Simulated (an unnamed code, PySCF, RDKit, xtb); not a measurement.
**C2H3Cl2: a search for the lowest isomer**

Task: start from the formula C2H3Cl2 (odd number of electrons), draw up candidate structures, narrow them down in stages, and characterise the one that lies lowest at 298.15 K.

Plan: many cheap relaxations first (GFN2-xTB), then density-functional screening, relaxation at B3LYP-D3(BJ)/6-311G**, vibrations and a final energy. The numbers are computed, not measured.

6 further runs of the same task are left out: 6 set aside as unsound or not needed.

## (1) Drawing up candidates

A program enumerates the bonding patterns with one Lewis structure each (two rings at most, one unusual centre or charged pair), with their diastereomers. O–O, O–halogen and N–halogen bonds and N–N–N chains are not drawn. That gives 3 candidates.

| label | SMILES | spin |
| --- | --- | --- |
| c345 | [CH2]C(Cl)Cl | doublet |
| c485 | Cl[CH]CCl | doublet |
| c548 | C[C](Cl)Cl | doublet |

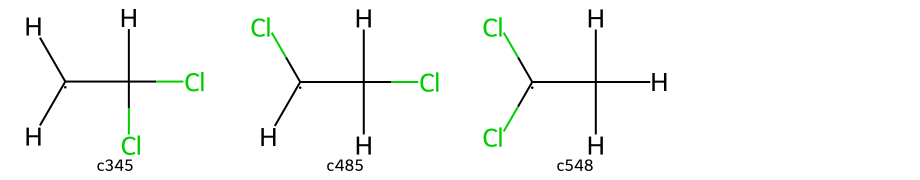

Structural formulas of the candidates.

Candidates are built by distance geometry, with a force field where one applies, in up to four conformers (letters a to d). 6 starts with atoms placed at random are added, to find patterns that the rules miss.

## (2) Search with GFN2-xTB

All 12 starts are relaxed the same way. One of them, c366 (atoms placed at random), in full:

start.xyz

```xyz
7
c366
C      0.937310    -0.159400     1.148660
C      0.395620    -1.965190     0.139690
Cl    -0.859830    -0.337280    -0.779080
Cl    -1.603320     1.391820    -0.379990
H      1.309030     0.586820    -0.099550
H      0.650990    -0.119210     0.266070
H      0.943530    -1.274210     0.562880
```

Command:

```
$ xtb start.xyz --gfn 2 --opt --uhf 1
```

Log (excerpt; [...] marks lines left out):

```text
* xtb version 6.7.1
[...]
          :  # basis functions                  31          :
[...]
          :  # electrons                        25          :
[...]
          :  Hamiltonian                  GFN2-xTB          :
[...]
          :  net charge                          0          :
          :  unpaired electrons                  1          :
[...]
   *** convergence criteria satisfied after 26 iterations ***
[...]
   *** GEOMETRY OPTIMIZATION CONVERGED AFTER 52 ITERATIONS ***
[...]
   *** convergence criteria satisfied after 3 iterations ***
[...]
         ::                     SUMMARY                     ::
         :::::::::::::::::::::::::::::::::::::::::::::::::::::
         :: total energy             -14.783427332361 Eh    ::
         :: gradient norm              0.000365717396 Eh/a0 ::
         :: HOMO-LUMO gap              3.128151443031 eV    ::
         ::.................................................::
         :: SCC energy               -14.893004290164 Eh    ::
         :: -> isotropic ES            0.014599821118 Eh    ::
         :: -> anisotropic ES         -0.005154891580 Eh    ::
         :: -> anisotropic XC         -0.001122179034 Eh    ::
         :: -> dispersion             -0.003718291871 Eh    ::
         :: repulsion energy           0.109576957803 Eh    ::
         :: add. restraining           0.000000000000 Eh    ::
         :: total charge               0.000000000000 e     ::
         :::::::::::::::::::::::::::::::::::::::::::::::::::::
[...]
        13        1.0000           -0.3492357              -9.5032 (HOMO)
        14                         -0.2342783              -6.3750 (LUMO)
[...]
     #   Z          covCN         q      C6AA      α(0)
     1   6 C        2.852    -0.122    31.084     9.138
     2   6 C        1.874     0.016    30.714     8.951
     3  17 Cl       0.914    -0.027   100.003    15.299
     4  17 Cl       0.843    -0.367   110.977    16.116
     5   1 H        0.925     0.086     1.921     2.168
     6   1 H        0.843     0.327     0.640     1.254
     7   1 H        0.926     0.087     1.909     2.161
[...]
     #   Z sym  total        # sym  WBO       # sym  WBO       # sym  WBO
 ---------------------------------------------------------------------------
     1   6 C    3.976 --     2 C    1.962     7 H    0.944     5 H    0.900
                             3 Cl   0.116
     2   6 C    3.337 --     1 C    1.962     3 Cl   1.259
     3  17 Cl   1.427 --     2 C    1.259     1 C    0.116
     4  17 Cl   0.866 --     6 H    0.830
     5   1 H    0.986 --     1 C    0.900
     6   1 H    0.893 --     4 Cl   0.830
     7   1 H    0.992 --     1 C    0.944
 ---------------------------------------------------------------------------
[...]
molecular dipole:
                 x           y           z       tot (Debye)
 q only:        0.724      -0.753       0.134
   full:        0.509      -0.440      -0.205       1.788
molecular quadrupole (traceless):
[...]
          | TOTAL ENERGY              -14.783427332361 Eh   |
          | GRADIENT NORM               0.000365717396 Eh/α |
          | HOMO-LUMO GAP               3.128151443031 eV   |
           -------------------------------------------------
[...]
```

## (3) The minima found

12 of the 12 relaxations converged; 4 ended on a minimum already found. 8 distinct structures remain:

| label | start | SMILES after | spin | energy (kcal/mol) | note |
| --- | --- | --- | --- | --- | --- |
| c548b | drawn and random | C[C](Cl)Cl | doublet | 0.0 |  |
| c485a | drawn | Cl[CH]CCl | doublet | 6.4 |  |
| c345a | drawn | [CH2]C(Cl)Cl | doublet | 16.2 |  |
| c366 | random | [CH2][C][Cl].[ClH] ‡ | doublet | 40.5 | fell apart |
| c304 | random | [CH][CH][Cl].[ClH] ‡ | doublet | 46.0 | fell apart |
| c758 | random | [Cl][C][CH][Cl].[H][H] ‡ | doublet | 58.4 | fell apart |
| c224 | random | [C]1[CH2][Cl]1.[ClH] ‡ | doublet | 97.0 | fell apart |
| c879 | random | [C][Cl][CH][Cl].[H][H] ‡ | doublet | 173.1 | fell apart |

‡ marks the bonded skeleton alone, with all bonds drawn single: no Lewis structure was assigned that passes a check against the bond lengths.

GFN2-xTB has no spin polarisation, so it can't rank spin states and is rough for open shells.

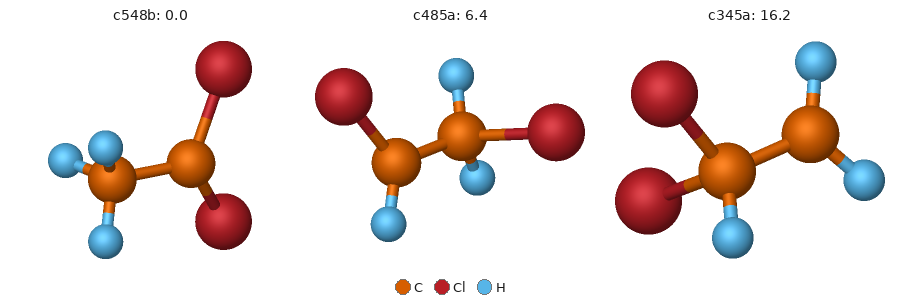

The 3 lowest minima that did not fall apart, with their GFN2-xTB energies in kcal/mol.

## (4) Single points on the low minima

A choice of the minima (the low ones first, few conformers of a pattern, up to a cap) and the lowest that fell apart get a single point at r2SCAN-D4/def2-SVP on the tight-binding geometry, and one at HF/STO-3G for comparison. The first, c548b:

input.yaml

```yaml
crystal:
  periodic: [false, false, false]
  atoms:
    - {symbol: C, position_ang: [-3.544894, 2.248179, -0.842832]}
    - {symbol: C, position_ang: [-2.189315, 2.059315, -0.269732]}
    - {symbol: Cl, position_ang: [-0.839261, 2.228235, -1.307486]}
    - {symbol: Cl, position_ang: [-1.998696, 0.936391, 1.007608]}
    - {symbol: H, position_ang: [-4.268524, 2.354107, -0.036843]}
    - {symbol: H, position_ang: [-3.556649, 3.142622, -1.461167]}
    - {symbol: H, position_ang: [-3.851293, 1.400000, -1.465973]}
basis:
  gaussian:
    orbitals: def2-SVP
magnetization:
  spin_polarized: true
  initial_magnetization: 1
hamiltonian:
  xc: r2scan
  dispersion: d4
scf:
  lower_state_search: "off"
output: {orbitals: {seedname: orbitals}}
```

Command:

```
$ dft run input.yaml --threads 2 --pin off --max-ram 4350MiB --events-out events.jsonl --progress --plain --runs-dir runs
```

Log (excerpt; [...] marks lines left out):

```text
Warning: RAYON_NUM_THREADS=2 ignored (pool sized by the plan → 2); use --threads N
Functional definition: r2SCAN
  name "r2SCAN"
[...]
880 factors; their error is unknown
[...]
mean field -27154.59344085 eV, -997.9129029069 hartree, gradient 4.5e-6 eV, S^2 0.755519; 0 other end points of the search recorded, 0 dependent functions left out
reference -27154.59344792 eV, -997.9129031666 hartree; 25, 24 occupied and 54, 55 virtual orbitals, 880 factors
Total energy: -27154.62993192 eV, -997.9142439290 hartree
Checks for a lower state left out: stability, starts, cluster_reference, orbital_swaps, neighbouring_geometries, increment
```

Wall time 1.5 s (2 threads of Intel Xeon Platinum 8375C at 2.90GHz (Ice Lake), shared host).

Relative energies in kcal/mol, each column from its lowest structure that stays in one piece:

| label | SMILES | spin | GFN2-xTB | HF/STO-3G | r2SCAN-D4/def2-SVP |
| --- | --- | --- | --- | --- | --- |
| c548b | C[C](Cl)Cl | doublet | 0.0 | 0.0 | 0.0 |
| c485a | Cl[CH]CCl | doublet | 6.4 | 5.2 | 4.0 |
| c345a | [CH2]C(Cl)Cl | doublet | 16.2 | 12.1 | 10.7 |
| c366 | [CH2][C][Cl].[ClH] ‡ | doublet | 40.5 | 62.2 | 35.1 |

‡ marks the bonded skeleton alone, with all bonds drawn single: no Lewis structure was assigned that passes a check against the bond lengths.

## (5) Refinement at B3LYP-D3(BJ)/6-311G**

3 candidates are relaxed at B3LYP-D3(BJ)/6-311G** (chosen among the lowest in one piece). The first, c548b:

input.yaml: that of step 4 with these lines changed.

```diff
@@ -11,12 +11,5 @@
 basis:
-  gaussian:
-    orbitals: def2-SVP
-magnetization:
-  spin_polarized: true
-  initial_magnetization: 1
-hamiltonian:
-  xc: r2scan
-  dispersion: d4
-scf:
-  lower_state_search: "off"
-output: {orbitals: {seedname: orbitals}}
+  gaussian: {orbitals: 6-311G_st__st_-spherical.json}
+hamiltonian: {xc: {name: B3LYP}, dispersion: d3bj}
+magnetization: {spin_polarized: true, initial_magnetization: 1}
+relax: {f_tol: 0.003}
```

The basis set 6-311G** is read from a file made from the Basis Set Exchange's data (not shown).

Command:

```
$ dft run input.yaml --threads 2 --pin off --max-ram 4350MiB --events-out events.jsonl --progress --plain --runs-dir runs
```

Log (excerpt; [...] marks lines left out):

```text
Warning: RAYON_NUM_THREADS=2 ignored (pool sized by the plan → 2); use --threads N
[...]
Functional definition: B3LYP
  name "B3LYP"
[...]
916 factors; their error is unknown
[...]
mean field -27168.78751834 eV, -998.4345256334 hartree, gradient 1.8e-5 eV, S^2 0.753674; 0 other end points of the search recorded, 0 dependent functions left out
[...]
reference -27168.78775179 eV, -998.4345342126 hartree; 25, 24 occupied and 81, 82 virtual orbitals, 916 factors
relax step   1: F+E_penalty+E_count = -27169.08190038 eV  Δ(F+E_penalty+E_count) = +0.000e0 eV  max|allowed force component| = 5.591e-1 eV/Å  Δτ_max = 0.0000 Å  (28 SCF iters, accepted)
[...]
relax step   4: F+E_penalty+E_count = -27169.10168248 eV  Δ(F+E_penalty+E_count) = -7.724e-4 eV  max|allowed force component| = 1.352e-2 eV/Å  Δτ_max = 0.0126 Å  (29 SCF iters, accepted)
[...]
mean field -27168.80960964 eV, -998.4353374738 hartree, gradient 5.7e-5 eV, S^2 0.753771; 1 other end points of the search recorded, 0 dependent functions left out
[...]
reference -27168.80984388 eV, -998.4353460817 hartree; 25, 24 occupied and 81, 82 virtual orbitals, 916 factors
Total energy: -27169.10193068 eV, -998.4460800737 hartree
Atom 0 at    -3.547629     2.251342    -0.842309 Å, force    -0.000213    -0.001387    -0.000827 eV/Å
Atom 1 at    -2.188902     2.063810    -0.266954 Å, force     0.000510     0.001060     0.000904 eV/Å
Atom 2 at    -0.821645     2.230644    -1.327218 Å, force     0.000170    -0.000250     0.000223 eV/Å
Atom 3 at    -1.999966     0.919616     1.027855 Å, force     0.000370     0.000092    -0.000076 eV/Å
Atom 4 at    -4.279077     2.357742    -0.039241 Å, force     0.000272     0.000107     0.000141 eV/Å
Atom 5 at    -3.567083     3.149046    -1.462781 Å, force     0.000218     0.000165     0.000292 eV/Å
Atom 6 at    -3.844331     1.396650    -1.465777 Å, force    -0.001328     0.000212    -0.000658 eV/Å
Dipole moment:    -0.348448     0.064641    -0.138370 e Å
```

Run time: 14 s. Hardware: 2 threads of Intel Xeon Platinum 8375C at 2.90GHz (Ice Lake), shared host.

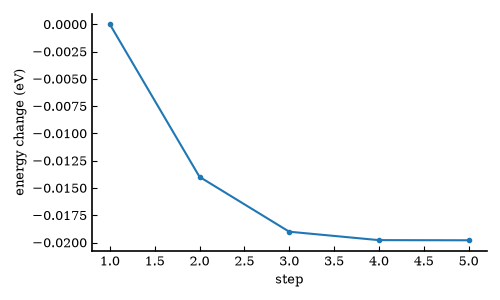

Energy along the run, all evaluated steps.

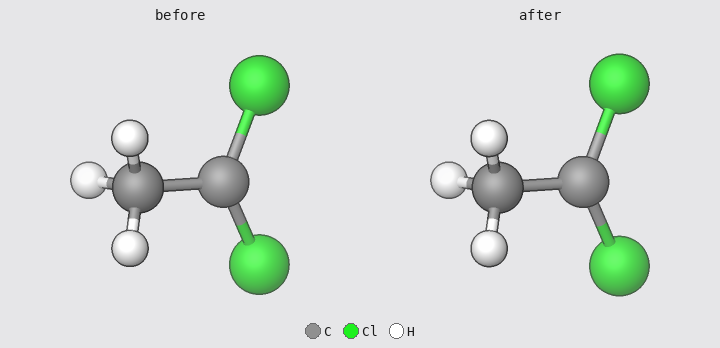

Before and after, at one scale.

After the run. Bond lengths: C1–C2 1.487 Å, C2–Cl3 1.738 Å, C2–Cl4 1.738 Å, C1–H5 1.091 Å, C1–H6 1.091 Å, C1–H7 1.099 Å. Angles: C1–C2–Cl3 118.1°, C1–C2–Cl4 118.1°, Cl3–C2–Cl4 115.6°, C2–C1–H5 109.9°, C2–C1–H6 109.9°, C2–C1–H7 111.6°, H5–C1–H6 109.0°, H5–C1–H7 108.2°, H6–C1–H7 108.2°.

## (6) After refinement

| label | spin | r2SCAN-D4/def2-SVP (kcal/mol) | B3LYP-D3(BJ)/6-311G**, relaxed (kcal/mol) | time |
| --- | --- | --- | --- | --- |
| c548b | doublet | 0.0 | 0.0 | 14 s |
| c485a | doublet | 4.0 | 0.5 | 20 s |
| c345a | doublet | 10.7 | 7.0 | 22 s |

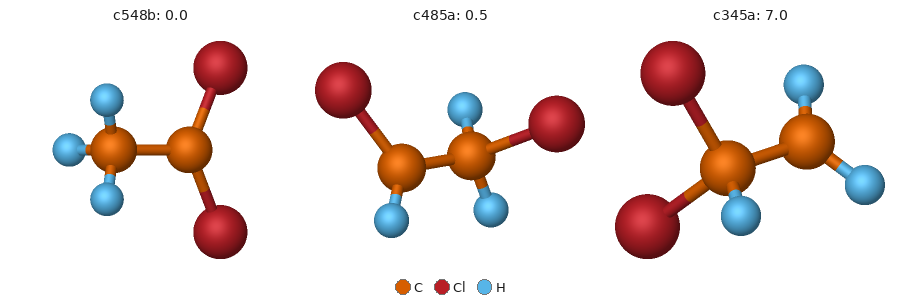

The relaxed structures, with energies at B3LYP-D3(BJ)/6-311G** in kcal/mol.

## (7) Harmonic analysis of the finalists

The lowest few in one piece go on as finalists. Harmonic vibrations at B3LYP-D3(BJ)/6-311G** test each finalist and give the zero-point energy and the thermal terms. The first, c548b:

input.yaml

```yaml
basis:
  gaussian:
    orbitals: 6-311G_st__st_-spherical.json
crystal:
  periodic: [false, false, false]
  atoms:
    - {symbol: C, position_ang: [-3.547629, 2.251342, -0.842309]}
    - {symbol: C, position_ang: [-2.188902, 2.063810, -0.266954]}
    - {symbol: Cl, position_ang: [-0.821645, 2.230644, -1.327218]}
    - {symbol: Cl, position_ang: [-1.999966, 0.919616, 1.027855]}
    - {symbol: H, position_ang: [-4.279077, 2.357742, -0.039241]}
    - {symbol: H, position_ang: [-3.567083, 3.149046, -1.462781]}
    - {symbol: H, position_ang: [-3.844331, 1.396650, -1.465777]}
magnetization:
  spin_polarized: true
  initial_magnetization: 1
hamiltonian:
  xc: {name: B3LYP}
  dispersion: d3bj
scf:
  lower_state_search: "off"
phonons: {}
```

The basis set 6-311G** is read from a file made from the Basis Set Exchange's data (not shown).

Command:

```
$ dft run input.yaml --threads 2 --pin off --max-ram 4350MiB --events-out events.jsonl --progress --plain --runs-dir runs
```

Log (excerpt; [...] marks lines left out):

```text
Warning: RAYON_NUM_THREADS=2 ignored (pool sized by the plan → 2); use --threads N
[... 2 set-up lines as earlier in the session ...]
[...]
916 factors; their error is unknown
[...]
mean field -27168.80960993 eV, -998.4353374842 hartree, gradient 1.6e-6 eV, S^2 0.753771; 0 other end points of the search recorded, 0 dependent functions left out
[...]
reference -27168.80984417 eV, -998.4353460926 hartree; 25, 24 occupied and 81, 82 virtual orbitals, 916 factors
[...]
916 factors; their error is unknown
mean field -27168.80942827 eV, -998.4353308084 hartree, gradient 1.6e-6 eV, S^2 0.753770; 0 other end points of the search recorded, 0 dependent functions left out
[...]
reference -27168.80966255 eV, -998.4353394180 hartree; 25, 24 occupied and 81, 82 virtual orbitals, 916 factors
[...]
916 factors; their error is unknown
[...]
Total energy: -27169.10193096 eV, -998.4460800841 hartree
Atom 0 at    -3.547629     2.251342    -0.842309 Å, force    -0.000214    -0.001384    -0.000792 eV/Å
Atom 1 at    -2.188902     2.063810    -0.266954 Å, force     0.000499     0.001038     0.000875 eV/Å
Atom 2 at    -0.821645     2.230644    -1.327218 Å, force     0.000170    -0.000243     0.000237 eV/Å
Atom 3 at    -1.999966     0.919616     1.027855 Å, force     0.000374     0.000106    -0.000069 eV/Å
Atom 4 at    -4.279077     2.357742    -0.039241 Å, force     0.000282     0.000106     0.000130 eV/Å
Atom 5 at    -3.567083     3.149046    -1.462781 Å, force     0.000220     0.000168     0.000288 eV/Å
Atom 6 at    -3.844331     1.396650    -1.465777 Å, force    -0.001332     0.000208    -0.000668 eV/Å
Dipole moment:    -0.348448     0.064641    -0.138369 e Å
Vibrations: 181.21 284.66 303.80 324.04 556.82 776.72 1024.22 1105.21 1141.18 1407.65 1465.38 1474.10 2988.76 3078.95 3121.15 cm⁻¹, zero-point energy 1.192346 eV
Checks for a lower state left out: stability, starts, cluster_reference, orbital_swaps, neighbouring_geometries, increment
```

Run time: 56 s. Hardware: 2 threads of Intel Xeon Platinum 8375C at 2.90GHz (Ice Lake), shared host.

## (8) Zero-point energy and free-energy terms

At 298.15 K and 1 atm, ideal gas, rigid rotor and harmonic oscillator:

| label | SMILES | spin | point group | lowest mode (cm⁻¹) | zero-point (kcal/mol) | G − E (kcal/mol) |
| --- | --- | --- | --- | --- | --- | --- |
| c548b | C[C](Cl)Cl | doublet | Cs | 181 | 27.5 | 8.9 |
| c485a | Cl[CH]CCl | doublet | C1 | 90 | 27.7 | 8.5 |
| c345a | [CH2]C(Cl)Cl | doublet | C1 | 146 | 26.7 | 7.6 |

Chiral structures get −RT ln 2 for their mirror image.

## (9) Last filter: a higher level

Single points at CCSD(T)/def2-SVP + MP2/def2-TZVPP - MP2/def2-SVP on the refined geometries decide the order.

c548b, CCSD(T)/def2-SVP:

input.yaml

```yaml
crystal:
  periodic: [false, false, false]
  atoms:
    - symbol: C
      position_ang: [-3.547629, 2.251342, -0.842309]
    - symbol: C
      position_ang: [-2.188902, 2.063810, -0.266954]
    - symbol: Cl
      position_ang: [-0.821645, 2.230644, -1.327218]
    - symbol: Cl
      position_ang: [-1.999966, 0.919616, 1.027855]
    - symbol: H
      position_ang: [-4.279077, 2.357742, -0.039241]
    - symbol: H
      position_ang: [-3.567083, 3.149046, -1.462781]
    - symbol: H
      position_ang: [-3.844331, 1.396650, -1.465777]
basis:
  gaussian: {orbitals: def2-SVP}
magnetization: {spin_polarized: true, initial_magnetization: 1}
correlation: {method: ccsd_t, frozen_orbitals: {C: 1, Cl: 5, H: 0}}
scf: {omitted_lower_state_checks: [cluster_reference]}
```

Command:

```
$ dft run input.yaml --threads 2 --pin off --max-ram 4350MiB --events-out events.jsonl --progress --plain --runs-dir runs
```

Log (excerpt; [...] marks lines left out):

```text
Warning: RAYON_NUM_THREADS=2 ignored (pool sized by the plan → 2); use --threads N
Functional definition: HF
  name "HF"
[...]
770 factors; integrals over basis functions are off by at most 1.3e-3 eV
[...]
mean field -27104.87089461 eV, -996.0856330356 hartree, gradient 5.1e-6 eV, S^2 0.766109; 0 other end points of the search recorded, 0 dependent functions left out
12 core orbitals not correlated: weight in the atoms' cores, before any rotation towards them, 1.000 or more for the frozen orbitals, at most 0.000 for the correlated occupied ones
reference -27104.87089461 eV, -996.0856330356 hartree; 13, 12 occupied and 54, 55 virtual orbitals, 770 factors
second order -14.31904372 eV of doubles, -0.00000000 eV of singles
cycle   1  -15.14349317 eV  change   -8.2e-1 eV  update   8.4e-2
[...]
cycle  10  -15.59970906 eV  change   -4.0e-6 eV  update   1.7e-5
perturbative correction -0.43267822 eV, -0.0159006314 hartree
Total energy: -27120.90328189 eV, -996.6748124009 hartree
Checks for a lower state left out: cluster_reference
```

Wall time 5.4 s (2 threads of Intel Xeon Platinum 8375C at 2.90GHz (Ice Lake), shared host).

## (10) c548b at MP2/def2-TZVPP

input.yaml

```yaml
basis:
  gaussian:
    orbitals: def2-TZVPP
crystal:
  periodic: [false, false, false]
  atoms:
    - {symbol: C, position_ang: [-3.547629, 2.251342, -0.842309]}
    - {symbol: C, position_ang: [-2.188902, 2.063810, -0.266954]}
    - {symbol: Cl, position_ang: [-0.821645, 2.230644, -1.327218]}
    - {symbol: Cl, position_ang: [-1.999966, 0.919616, 1.027855]}
    - {symbol: H, position_ang: [-4.279077, 2.357742, -0.039241]}
    - {symbol: H, position_ang: [-3.567083, 3.149046, -1.462781]}
    - {symbol: H, position_ang: [-3.844331, 1.396650, -1.465777]}
magnetization:
  spin_polarized: true
  initial_magnetization: 1
correlation:
  method: mp2
  frozen_orbitals: {C: 1, Cl: 5, H: 0}
```

Command:

```
$ dft run input.yaml --threads 2 --pin off --max-ram 4350MiB --events-out events.jsonl --progress --plain --runs-dir runs
```

Log:

```text
Warning: RAYON_NUM_THREADS=2 ignored (pool sized by the plan → 2); use --threads N
[... 2 set-up lines as earlier in the session ...]
  exchange = exact_x
  correlation = 0
1114 factors; integrals over basis functions are off by at most 8.5e-4 eV
mean field evaluation 1: about -27113.6288 eV, gradient 1.8e1 eV
mean field evaluation 2: about -27113.6345 eV, gradient 1.8e1 eV
mean field evaluation 4: about -27115.8128 eV, gradient 3.0e0 eV
mean field evaluation 8: about -27115.9364 eV, gradient 3.2e-1 eV
mean field -27115.93973341 eV, -996.4924053589 hartree, gradient 8.9e-6 eV, S^2 0.768496; 0 other end points of the search recorded, 0 dependent functions left out
12 core orbitals not correlated: weight in the atoms' cores, before any rotation towards them, 1.000 or more for the frozen orbitals, at most 0.000 for the correlated occupied ones
reference -27115.93973341 eV, -996.4924053589 hartree; 13, 12 occupied and 163, 164 virtual orbitals, 1114 factors
second order -18.85043147 eV of doubles, -0.00000000 eV of singles
Total energy: -27134.79016489 eV, -997.1851459383 hartree
```

Run time: 3 s. Hardware: 2 threads of Intel Xeon Platinum 8375C at 2.90GHz (Ice Lake), shared host.

## (11) c485a at CCSD(T)/def2-SVP

input.yaml

```yaml
crystal:
  periodic: [false, false, false]
  atoms:
    - symbol: C
      position_ang: [-3.803187, 2.238435, -0.724146]
    - symbol: C
      position_ang: [-2.395271, 1.927925, -0.903513]
    - symbol: Cl
      position_ang: [-4.301443, 3.302655, 0.530082]
    - symbol: Cl
      position_ang: [-1.833436, 0.556651, 0.256305]
    - symbol: H
      position_ang: [-4.596071, 1.648682, -1.159835]
    - symbol: H
      position_ang: [-1.737361, 2.760294, -0.670549]
    - symbol: H
      position_ang: [-2.196957, 1.532588, -1.896651]
basis:
  gaussian:
    orbitals: def2-SVP
magnetization:
  spin_polarized: true
  initial_magnetization: 1
correlation:
  method: ccsd_t
  frozen_orbitals: {C: 1, Cl: 5, H: 0}
scf:
  omitted_lower_state_checks: [cluster_reference]
```

Command:

```
$ dft run input.yaml --threads 2 --pin off --max-ram 4350MiB --events-out events.jsonl --progress --plain --runs-dir runs
```

Log (excerpt; [...] marks lines left out):

```text
Warning: RAYON_NUM_THREADS=2 ignored (pool sized by the plan → 2); use --threads N
[... 2 set-up lines as earlier in the session ...]
[...]
767 factors; integrals over basis functions are off by at most 1.2e-3 eV
[...]
mean field -27104.79253884 eV, -996.0827535140 hartree, gradient 2.5e-6 eV, S^2 0.773340; 0 other end points of the search recorded, 0 dependent functions left out
12 core orbitals not correlated: weight in the atoms' cores, before any rotation towards them, 1.000 or more for the frozen orbitals, at most 0.000 for the correlated occupied ones
reference -27104.79253884 eV, -996.0827535140 hartree; 13, 12 occupied and 54, 55 virtual orbitals, 767 factors
second order -14.16017995 eV of doubles, -0.00000000 eV of singles
cycle   1  -15.03260438 eV  change   -8.7e-1 eV  update   8.4e-2
[...]
cycle  10  -15.49551568 eV  change    1.5e-5 eV  update   2.3e-5
perturbative correction -0.42231111 eV, -0.0155196469 hartree
Total energy: -27120.71036563 eV, -996.6677228590 hartree
Checks for a lower state left out: cluster_reference
```

Wall time 5.4 s (2 threads of Intel Xeon Platinum 8375C at 2.90GHz (Ice Lake), shared host).

[end of part 1 of 2]
